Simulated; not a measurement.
# Ta2Sn: candidate structures, part 2 of 3

Aim: relax 2 candidate structures of Ta2Sn by the same steps and rank them by energy.

DFT PBE, scalar-relativistic, plane waves, PAW.

## (4) Relaxing cell and atoms (candidate A)

Input file input.yaml:

```yaml
crystal:
  lattice:
    - [-1.7809742153, 1.7809742153, 4.5521233298]
    - [1.7809742153, -1.7809742153, 4.5521233298]
    - [1.7809742153, 1.7809742153, -4.5521233298]
  atoms:
    - { symbol: Ta, position: [0.673098404, 0.673098404, 0.0] }
    - { symbol: Ta, position: [0.326901596, 0.326901596, 0.0] }
    - { symbol: Sn, position: [0.0, 0.0, 0.0] }
basis:
  ecutwfc: 420
kpoints:
  mp_grid: { grid: [18, 18, 18] }
hamiltonian:
  xc: pbe
scf:
  occupations: { method: gaussian, width: 0.1 }
output:
  forces: true
  stress: true
  eigenvalues: true
relax:
  adjacent_minimum: "off"
  f_tol: 0.01
  max_steps: 80
  cell: { stress_tol: 0.05 }
```

Command:

```console
$ dft run input.yaml --threads 1 --pin off --max-ram 2560MiB --backend cpu --events-out ev --progress --plain --runs-dir out
```

Output:

```text
Warning: RAYON_NUM_THREADS=1 ignored (pool sized by the plan → 1); use --threads N
basis.fft_grid_basis auto: the FFT boxes are laid along the combinations [[1, 0, 1], [0, 1, 1], [0, 0, 1]] of the cell's own vectors, 3.562, 3.562 and 5.202 Å long. The dense box has 24×24×36 points. Along the cell's own vectors, as sized, it would have 36×36×36, 2.25 times as many. Of the 16 symmetry operations that the crystal satisfies within crystal.symmetry.tolerance (time reversal apart; of a slab, those that keep its plane) the dense box along the cell's own vectors carries 16, and the one as laid loses 12 of those. basis.fft_grid_basis: typed keeps the cell's own vectors: state it where this run's energies or levels are differenced outside the engine with another run's, or held beside a run that keeps those vectors.
Engine: dft, x86_64-unknown-linux-gnu
Pseudopotentials: kind: paw
Pseudopotential: Ta, paw, valence charge 13, recommended cutoff 420 eV (normal), Ta.paw
Pseudopotential: Sn, paw, valence charge 14, recommended cutoff 420 eV (normal), Sn.paw
Functional definition: PBE
  parameter kappa = 0.804
  parameter beta = 0.06672455060314922
  exchange = pbe_x(kappa = kappa, mu = beta*pi^2/3)
  correlation = pbe_c(beta = beta)
Crystal: 3 atoms, lattice volume = 57.755 Å³
Basis set: ecut = 420 eV, 1111 PW (Γ), FFT grids on a1+a3, a2+a3, a3, exchange–correlation on 48×48×72 points (8 copies of the dense FFT grid, shifted against one another)
Bands: 24, of which v1, the nominal top of the filled ones, is band 20 counted from 1 (19 counted from 0)
Symmetry: 16 space group operations
Space group: I4/mmm (ITA 139), of the structure as read, at distance tolerance 3.9e-5 Å
k-points: 480 of 5832
Non-local potential: Ta, projectors of the file, l = 0: 3, l = 1: 2, l = 2: 2, l = 3: 1
Non-local potential: Sn, projectors of the file, l = 0: 2, l = 1: 2, l = 2: 2, l = 3: 2
PAW form: soft (Blöchl's): semilocal exchange-correlation on the pseudo side does not see the compensation charge
PAW one-centre angular grid: Ta, 590 points (default); XC on 64 Gauss nodes
PAW one-centre angular grid: Sn, 590 points (default); XC on 64 Gauss nodes
Initial density: superposition of atomic densities (neutral atoms: chi_scale 0, normalization atom), corrected by the library's trained network
Initial wavefunctions: pseudopotential atomic-orbital guess
Functional: x = pbe(κ = 0.804, μ = 0.2195149727645171), c = pbe(β = 0.06672455060314922)
SCF iter   1: F=—  HF=-25888.729288 eV  |F-HF|=—  |Δ(HF+E_count)|=         —  Δρ=6.01e-3  dr2=1.64e-2  ethr=1.77e-3  ⟨swp⟩=5.7  Hψ=53226  notcnv=0
preconditioner: auto → Kerker (q_TF=auto, 2.566 Å⁻¹)  [metal: Δε(μ)=0.006 eV  Ē_g=12.745 eV  σ=0.100 eV  W_gap=0.04  n_scr=14 (ndim 8)  ℏωp=23.9 eV  f_vac=0.000  D(μ)=1.23/eV (n_scr^D=10)]
SCF iter   2: F=—  HF=-25888.727621 eV  |F-HF|=—  |Δ(HF+E_count)|=   1.67e-3  Δρ=3.65e-3  dr2=6.79e-3  ethr=4.10e-5  ⟨swp⟩=1.0  Hψ=15383  notcnv=0
SCF iter   3: F=—  HF=-25888.726581 eV  |F-HF|=—  |Δ(HF+E_count)|=   1.04e-3  Δρ=3.84e-4  dr2=6.74e-5  ethr=1.70e-5  ⟨swp⟩=2.0  Hψ=13712  notcnv=0
SCF iter   4: F=—  HF=-25888.726571 eV  |F-HF|=—  |Δ(HF+E_count)|=   9.49e-6  Δρ=8.13e-5  dr2=2.72e-6  ethr=1.68e-7  ⟨swp⟩=2.0  Hψ=18867  notcnv=0
iter 5 did not close the SCF: its close was put off for the readings that it lacked (scf_convergence_deferred on its scf_iter line)
SCF iter   5: F=-25888.726571 eV  HF=-25888.726571 eV  |F-HF|=2.73e-8  |Δ(HF+E_count)|=   1.31e-7  Δρ=1.33e-5  dr2=9.58e-8  ethr=6.79e-9  ⟨swp⟩=2.1  Hψ=19059  notcnv=0
SCF iter   6: F=-25888.726571 eV  HF=-25888.726571 eV  |F-HF|=4.67e-9  |Δ(HF+E_count)|=   1.03e-8  Δρ=2.95e-6  dr2=5.80e-9  ethr=2.39e-10  ⟨swp⟩=2.4  Hψ=44180  notcnv=0
the search or the solves at the SCF's close seem to have found levels that the self-consistency loop had missed (the run counts 1). By its estimate they hold under 1e-12 electrons; where the run keeps them, the occupations were computed again with them
SCF 1 converged in 6 iterations: F = -25888.726571 eV  dr2 = 5.80e-9
relax step   1: F+E_penalty+E_count = -25888.72657121 eV  Δ(F+E_penalty+E_count) = +0.000e0 eV  max|allowed force component| = 1.047e-1 eV/Å  Δτ_max = 0.0000 Å  P = +0.314 GPa  Ω = 57.755 Å³  (6 SCF iters, dr2 threshold 1.00e-7 eV, accepted)
Crystal: 3 atoms, lattice volume = 58.253 Å³
Basis set: ecut = 420 eV, 1135 PW (Γ), FFT grids on a1+a3, a2+a3, a3, exchange–correlation on 48×48×72 points (8 copies of the dense FFT grid, shifted against one another)
Initial density: handed on by an earlier stage of this run
Initial wavefunctions: those handed on with the density
iter 1 solved again at ethr=4.94e-5 eV; its pass at ethr=3.10e-3 eV (dr2=1.98e-2 eV) is discarded
SCF iter   1: F=—  HF=-25888.729502 eV  |F-HF|=—  |Δ(HF+E_count)|=         —  Δρ=3.82e-3  dr2=1.95e-2  ethr=4.94e-5  ⟨swp⟩=1.2  Hψ=67332  notcnv=0
preconditioner: auto → Kerker (q_TF=auto, 2.563 Å⁻¹)  [metal: Δε(μ)=0.003 eV  Ē_g=12.724 eV  σ=0.100 eV  W_gap=0.02  n_scr=14 (ndim 8)  ℏωp=23.8 eV  f_vac=0.000  D(μ)=1.38/eV (n_scr^D=10)]
SCF iter   2: F=—  HF=-25888.726182 eV  |F-HF|=—  |Δ(HF+E_count)|=   3.32e-3  Δρ=2.15e-3  dr2=6.87e-3  ethr=4.89e-5  ⟨swp⟩=1.1  Hψ=11592  notcnv=0
SCF iter   3: F=—  HF=-25888.724323 eV  |F-HF|=—  |Δ(HF+E_count)|=   1.86e-3  Δρ=3.28e-4  dr2=8.48e-5  ethr=1.72e-5  ⟨swp⟩=2.0  Hψ=14275  notcnv=0
SCF iter   4: F=—  HF=-25888.724293 eV  |F-HF|=—  |Δ(HF+E_count)|=   3.05e-5  Δρ=6.91e-5  dr2=2.64e-6  ethr=2.12e-7  ⟨swp⟩=2.0  Hψ=15163  notcnv=0
SCF iter   5: F=-25888.724292 eV  HF=-25888.724293 eV  |F-HF|=1.39e-7  |Δ(HF+E_count)|=   3.79e-7  Δρ=2.08e-5  dr2=2.31e-7  ethr=7.50e-10  ⟨swp⟩=7.1  Hψ=56837  notcnv=0
SCF 2 converged in 5 iterations: F = -25888.724292 eV  dr2 = 2.31e-7
relax step   2: F+E_penalty+E_count = -25888.72429241 eV  Δ(F+E_penalty+E_count) = +2.279e-3 eV  max|allowed force component| = 1.814e-1 eV/Å  Δτ_max = 0.0246 Å  P = -0.777 GPa  Ω = 58.253 Å³  energy of the carried Pulay correction = -2.018e-4 eV  (5 SCF iters, dr2 threshold 3.00e-7 eV, rejected (line search))
Crystal: 3 atoms, lattice volume = 57.880 Å³
iter 1 solved again at ethr=1.50e-5 eV; its pass at ethr=3.10e-3 eV (dr2=6.01e-3 eV) is discarded
SCF iter   1: F=—  HF=-25888.729808 eV  |F-HF|=—  |Δ(HF+E_count)|=         —  Δρ=2.20e-3  dr2=6.21e-3  ethr=1.50e-5  ⟨swp⟩=2.8  Hψ=66842  notcnv=0
preconditioner: auto → Kerker (q_TF=auto, 2.565 Å⁻¹)  [metal: Δε(μ)=0.007 eV  Ē_g=12.749 eV  σ=0.100 eV  W_gap=0.04  n_scr=14 (ndim 8)  ℏωp=23.9 eV  f_vac=0.000  D(μ)=1.26/eV (n_scr^D=10)]
SCF iter   2: F=—  HF=-25888.728740 eV  |F-HF|=—  |Δ(HF+E_count)|=   1.07e-3  Δρ=1.24e-3  dr2=2.19e-3  ethr=1.50e-5  ⟨swp⟩=1.2  Hψ=11625  notcnv=0
SCF iter   3: F=—  HF=-25888.728129 eV  |F-HF|=—  |Δ(HF+E_count)|=   6.10e-4  Δρ=1.85e-4  dr2=2.82e-5  ethr=5.47e-6  ⟨swp⟩=2.0  Hψ=14300  notcnv=0
SCF iter   4: F=—  HF=-25888.728116 eV  |F-HF|=—  |Δ(HF+E_count)|=   1.35e-5  Δρ=3.92e-5  dr2=7.98e-7  ethr=7.06e-8  ⟨swp⟩=2.0  Hψ=14898  notcnv=0
SCF iter   5: F=—  HF=-25888.728115 eV  |F-HF|=—  |Δ(HF+E_count)|=   6.59e-7  Δρ=9.12e-6  dr2=4.43e-8  ethr=2.00e-9  ⟨swp⟩=3.0  Hψ=19450  notcnv=0
SCF iter   6: F=—  HF=-25888.728115 eV  |F-HF|=—  |Δ(HF+E_count)|=   4.40e-9  Δρ=2.09e-6  dr2=2.92e-9  ethr=1.11e-10  ⟨swp⟩=2.9  Hψ=22059  notcnv=0
SCF iter   7: F=—  HF=-25888.728115 eV  |F-HF|=—  |Δ(HF+E_count)|=   1.05e-9  Δρ=5.04e-7  dr2=1.15e-10  ethr=7.30e-12  ⟨swp⟩=2.0  Hψ=17067  notcnv=0
SCF iter   8: F=-25888.728115 eV  HF=-25888.728115 eV  |F-HF|=7.28e-12  |Δ(HF+E_count)|=  2.55e-11  Δρ=1.24e-7  dr2=7.59e-12  ethr=1.00e-12  ⟨swp⟩=6.1  Hψ=53869  notcnv=0
SCF 3 converged in 8 iterations: F = -25888.728115 eV  dr2 = 7.59e-12
relax step   3: F+E_penalty+E_count = -25888.72811503 eV  Δ(F+E_penalty+E_count) = -1.544e-3 eV  max|allowed force component| = 4.082e-3 eV/Å  Δτ_max = 0.0094 Å  P = +0.035 GPa  Ω = 57.880 Å³  energy of the carried Pulay correction = -5.073e-5 eV  (8 SCF iters, accepted)
Initial wavefunctions: pseudopotential atomic-orbital guess (no wavefunctions were taken with the density)
iter 1 solved again at ethr=2.79e-9 eV; its pass at ethr=3.10e-3 eV (dr2=1.12e-6 eV) is discarded
SCF iter   1: F=—  HF=-25888.728156 eV  |F-HF|=—  |Δ(HF+E_count)|=         —  Δρ=1.19e-4  dr2=1.71e-7  ethr=2.79e-9  ⟨swp⟩=4.1  Hψ=92262  notcnv=0
preconditioner: auto → Kerker (q_TF=auto, 2.565 Å⁻¹)  [metal: Δε(μ)=0.009 eV  Ē_g=12.746 eV  σ=0.100 eV  W_gap=0.05  n_scr=14 (ndim 8)  ℏωp=23.9 eV  f_vac=0.000  D(μ)=1.30/eV (n_scr^D=10)]
SCF iter   2: F=—  HF=-25888.728165 eV  |F-HF|=—  |Δ(HF+E_count)|=   9.17e-6  Δρ=6.02e-5  dr2=4.42e-8  ethr=4.28e-10  ⟨swp⟩=1.0  Hψ=11520  notcnv=0
SCF iter   3: F=-25888.728170 eV  HF=-25888.728170 eV  |F-HF|=1.46e-11  |Δ(HF+E_count)|=   4.59e-6  Δρ=1.98e-7  dr2=7.62e-12  ethr=1.00e-12  ⟨swp⟩=6.6  Hψ=63879  notcnv=0
SCF 4 converged in 3 iterations: F = -25888.728170 eV  dr2 = 7.62e-12
relax step   4: F+E_penalty+E_count = -25888.72817006 eV  Δ(F+E_penalty+E_count) = -5.503e-5 eV  max|allowed force component| = 4.072e-3 eV/Å  Δτ_max = 0.0000 Å  P = +0.035 GPa  Ω = 57.880 Å³  stress off target by 4.42e-2 GPa  SCF on the basis re-selected at this cell (its energy is not comparable with the rows above)  (3 SCF iters)
basis re-selected at this cell: Δ(F+E_penalty+E_count) = -5.503e-5 eV, ΔP = +0.000 GPa vs the last step (what re-selecting the basis moved, of the pressure what is left beyond the Pulay correction that the steps carried, after the strain that the cell walked since its last selection, with what the two solves' SCF thresholds leave and, on support functions, any second-order correction that the steps lacked; it is no measure of the basis error at this ecutwfc). This SCF's stress stands 4.42e-2 GPa from its target on what of the cell is left free (relax.cell.stress_tol is 5.00e-2 GPa) and its largest allowed force component is 4.07e-3 eV/Å (relax.f_tol is 1.00e-2 eV/Å): within both
SCF converged after 3 iterations
Free energy (F): -25888.728170 eV
Harris-Foulkes:  -25888.728170 eV  (|F-HF|=1.46e-11)
Internal energy: -25888.721670 eV  (E = F + TS)
E sigma→0 (E₀):  -25888.724920 eV
Entropy (-TS):   -0.006500 eV (-2.167 meV/atom)
Fermi energy:    17.374092 eV
--- Per-component energies (eV) ---
  E_band       = -248.818078
  E_kinetic    = 920.834730
  E_local      = -1768.356092  (includes V_loc(G=0)·N_el)
  E_nonlocal   = -2.476302
  E_hartree    = 846.447507
  E_xc         = -819.246126
  E_vxc        = -504.338574  (∫ρ·V_xc dr)
  E_paw        = -20933.367268  (= ΣΔE_a)
  E_vpaw       = -587.377081  (= ΣTr[D̂ρ^β])
  E_aug_tail   = 0.000287  (compensation charges beyond the density's cutoff)
  E_ewald      = -4132.558406
  E_smearing   = -0.006500  (= −TS)
  E_closure    = -0.000000  (closes the sum)
  Σ components = -25888.728170   (vs F -25888.728170, Δ=0.00e0)
--- Forces (eV/Å), atoms counted from 1 ---
  atom   1  Ta    -0.00000000    -0.00000000     0.00407168
  atom   2  Ta     0.00000000     0.00000000    -0.00407168
  atom   3  Sn    -0.00000000     0.00000000    -0.00000000
  max |Σ_I F_I| component: 3.47e-18 eV/Å
--- Stress (GPa, compression-positive) ---
        0.044185       0.000000      -0.000000
        0.000000       0.044185       0.000000
       -0.000000      -0.000000       0.015505
  P = ⅓ Tr σ = 0.0346 GPa (0.346 kbar)
--- Band table (eV; the first three rows and the last of 480) ---
  k-point 0: bands = ["-50.4461", "-50.3454", "-17.1312", "-17.1312", "-17.0980", "-16.7313", "-16.6721", "-16.6721", "-4.0251", "-3.9675", "-3.9580", "-3.9448", "-3.9448", "6.5347", "12.9555", "14.3455", "15.2517", "16.3950", "16.3950", "17.2767", "17.8981", "18.3218", "18.3218", "20.0294"]
  k-point 1: bands = ["-50.4445", "-50.3467", "-17.1363", "-17.1264", "-17.1029", "-16.7245", "-16.6833", "-16.6722", "-4.0206", "-3.9661", "-3.9594", "-3.9468", "-3.9457", "6.6236", "13.0103", "14.4060", "15.0458", "16.0609", "16.2650", "17.6084", "18.1932", "18.2531", "18.3240", "20.1196"]
  k-point 2: bands = ["-50.4400", "-50.3504", "-17.1510", "-17.1175", "-17.1115", "-16.7147", "-16.7061", "-16.6725", "-4.0076", "-3.9649", "-3.9610", "-3.9523", "-3.9481", "6.8833", "13.1760", "14.5829", "14.5971", "15.4529", "16.2047", "17.8059", "17.9919", "18.3335", "18.9091", "20.4889"]
  k-point 479: bands = ["-50.4399", "-50.3517", "-17.1441", "-17.1441", "-16.9492", "-16.8869", "-16.6576", "-16.6576", "-4.0261", "-3.9878", "-3.9573", "-3.9511", "-3.9511", "7.8693", "10.2816", "14.0666", "15.1381", "16.8487", "16.8487", "17.3247", "18.8918", "19.6868", "19.6868", "19.8290"]
--- Relaxed structure (3 steps of the walk, 2 accepted, 1 SCFs on fresh bases) ---
  F+E_penalty+E_count = -25888.72817006 eV   max|allowed force component| = 4.072e-3 eV/Å   (the final SCF, on the basis selected at the relaxed cell)
  cell:  # Å, volume = 57.8797 Å³
    - [-1.778856731046729, 1.778856731046729, 4.5728237849552595]
    - [1.778856731046729, -1.778856731046729, 4.5728237849552595]
    - [1.778856731046729, 1.778856731046729, -4.5728237849552595]
  atoms:
    - { symbol: Ta, position: [0.6741340037700566, 0.6741340037700566, -2.30151072170301e-36] }
    - { symbol: Ta, position: [0.3258659962299433, 0.3258659962299433, -2.467828206309962e-36] }
    - { symbol: Sn, position: [-6.3513344956357e-20, -6.3513344956357e-20, -2.112092297752718e-37] }
```

Wall time 92 s (1 thread of INTEL XEON PLATINUM 8581C at 2.10GHz (Emerald Rapids), shared host); peak memory 0.84 GiB.

Relaxation path:

| step | energy from step 1 (eV/cell) | largest force component (eV/Å) | pressure (GPa) | volume (Å³) |
| --- | --- | --- | --- | --- |
| 1 | 0.0000 | 0.1047 | 0.31 | 57.75 |
| 2 | 0.0023 | 0.1814 | -0.78 | 58.25 |
| 3 | -0.0015 | 0.0041 | 0.03 | 57.88 |
| 4 | -0.0016 | 0.0041 | 0.03 | 57.88 |

Step 1 is the start. Step 4 repeats the geometry before it on a plane-wave basis chosen anew for that cell, so its energy need not be comparable with the rows above. Step 2 was tried and not accepted.

Lengths and angles in the start's conventional setting:

|  | before | after | change |
| --- | --- | --- | --- |
| a (Å) | 3.562 | 3.558 | -0.1 % |
| b (Å) | 3.562 | 3.558 | -0.1 % |
| c (Å) | 9.104 | 9.146 | +0.5 % |
| volume (Å³/atom) | 19.25 | 19.29 | +0.2 % |
| shortest distance (Å) | 2.882 | 2.873 | -0.3 % |
| space group (0.01 Å) | I4/mmm | I4/mmm | same |

The run keeps the 16 symmetry operations of the start, so it could not have lowered the symmetry.

## (5) A run with other settings

Input file input.yaml:

```yaml
crystal:
  lattice:
    - [-1.778856731, 1.778856731, 4.572823785]
    - [1.778856731, -1.778856731, 4.572823785]
    - [1.778856731, 1.778856731, -4.572823785]
  atoms:
    - { symbol: Ta, position: [0.6741340038, 0.6741340038, 0.0] }
    - { symbol: Ta, position: [0.3258659962, 0.3258659962, 0.0] }
    - { symbol: Sn, position: [0.0, 0.0, 0.0] }
basis:
  ecutwfc: 420
kpoints:
  mp_grid: { grid: [18, 18, 18] }
hamiltonian:
  xc: pbe
scf:
  occupations: { method: fixed }
  max_iter: 60
output:
  forces: true
  eigenvalues: true
  stress: true
```

Command:

```console
$ dft run input.yaml --threads 1 --pin off --max-ram 2560MiB --backend cpu --events-out ev --progress --plain --runs-dir out
```

Output, shortened:

```text
Warning: RAYON_NUM_THREADS=1 ignored (pool sized by the plan → 1); use --threads N
[...]
[... 4 set-up lines as earlier in the session ...]
[...]
Crystal: 3 atoms, lattice volume = 57.880 Å³
[...]
Fermi energy:    17.919294 eV
[...]
--- Forces (eV/Å), atoms counted from 1 ---
  atom   1  Ta     0.00000000     0.00000000     0.00066295
  atom   2  Ta    -0.00000000     0.00000000    -0.00066295
  atom   3  Sn    -0.00000000    -0.00000000     0.00000000
[...]
--- Stress (GPa, compression-positive) ---
        0.769332      -0.000000       0.000000
       -0.000000       0.769332       0.000000
        0.000000       0.000000      -0.680315
  P = ⅓ Tr σ = 0.2861 GPa (2.861 kbar)
--- Band table (eV; the first three rows and the last of 480) ---
[... band rows left out ...]
[...]
```

Wall time 24 s (1 thread of INTEL XEON PLATINUM 8581C at 2.10GHz (Emerald Rapids), shared host); peak memory 0.78 GiB.

## (6) Checking the result

This run ends as converged, with warnings (band overlap at count, metallic iterate). Convergence says nothing about whether the input makes sense.

In the input, scf.occupations.method is fixed; scf.occupations.width is missing. The risk: fixed occupations where they can't hold. It still converged here, which does not make the setting sound.

To undo it: set scf.occupations.method to gaussian and scf.occupations.width to 0.1.

```tsv
run	ending	energy change	pressure (GPa)	gap (eV)	force (eV/Å)	cycles	time
step 4	converged	0	0.0	0.00	0.00	-	92 s
altered	converged	+23.8 meV/atom (σ→0)	0.3	0.00	0.00	6	24 s
```

Changing the smearing moves the energy by +23.8 meV/atom (σ→0 values).

## (7) Candidate B: TbCd2 type (P6/mmm, No. 191)

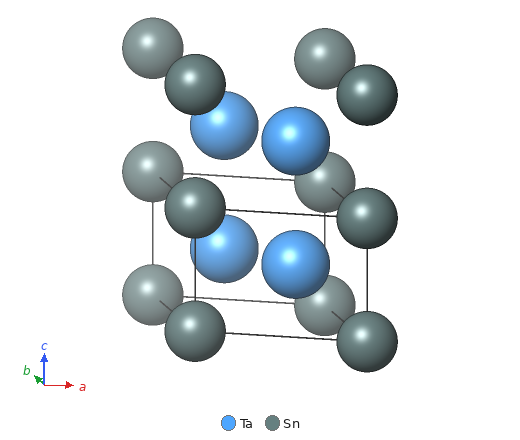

The start of candidate B, seen slightly off an axis (tantalum blue, tin teal); 1×1×2 cells, with atoms on the faces drawn twice.

```xyz
3
Lattice="4.4777 0.0000 0.0000 -2.2388 3.8778 0.0000 0.0000 0.0000 3.1494" Properties=species:S:1:pos:R:3 pbc="T T T"
Ta    0.0000    2.5852    1.5747
Ta    2.2388    1.2926    1.5747
Sn    0.0000    0.0000    0.0000
```

## (8) Probe: one point at the start (candidate B)

Input file input.yaml:

```yaml
crystal:
  lattice:
    - [4.4776901583, 0.0, 0.0]
    - [-2.2388450792, 3.8777934274, 0.0]
    - [0.0, 0.0, 3.1494469576]
  atoms:
    - { symbol: Ta, position: [0.3333333333, 0.6666666667, 0.5] }
    - { symbol: Ta, position: [0.6666666667, 0.3333333333, 0.5] }
    - { symbol: Sn, position: [0.0, 0.0, 0.0] }
basis:
  ecutwfc: 420
kpoints:
  mp_grid: { grid: [6, 6, 6] }
hamiltonian:
  xc: pbe
scf:
  occupations: { method: gaussian, width: 0.1 }
  lower_state_search: "off"
output:
  forces: true
  stress: true
  eigenvalues: true
```

Command:

```console
$ dft run input.yaml --threads 1 --pin off --max-ram 2560MiB --backend cpu --events-out ev --progress --plain --runs-dir out
```

Output, shortened:

```text
Warning: RAYON_NUM_THREADS=1 ignored (pool sized by the plan → 1); use --threads N
[...]
[... 4 set-up lines as earlier in the session ...]
[...]
Crystal: 3 atoms, lattice volume = 54.686 Å³
[...]
Fermi energy:    18.756064 eV
[...]
--- Forces (eV/Å), atoms counted from 1 ---
  atom   1  Ta     0.00000000     0.00000000     0.00000000
  atom   2  Ta    -0.00000000     0.00000000     0.00000000
  atom   3  Sn    -0.00000000    -0.00000000     0.00000000
[...]
--- Stress (GPa, compression-positive) ---
       28.027754      -0.000000       0.000000
       -0.000000      28.027754      -0.000000
       -0.000000      -0.000000      -1.938244
  P = ⅓ Tr σ = 18.0391 GPa (180.391 kbar)
--- Band table (eV; the first three rows and the last of 28) ---
[... band rows left out ...]
[...]
```

It took 1.3 s on 1 thread of INTEL XEON PLATINUM 8581C at 2.10GHz (Emerald Rapids), shared host; peak memory 0.4 GiB.

From the probe: pressure 18.0 GPa, largest force 0.00 eV/Å, gap on this mesh none (metal). With stress or forces this large, a rough relaxation on a coarse mesh goes ahead of the careful one.

(Continued in part 3 of 3.)
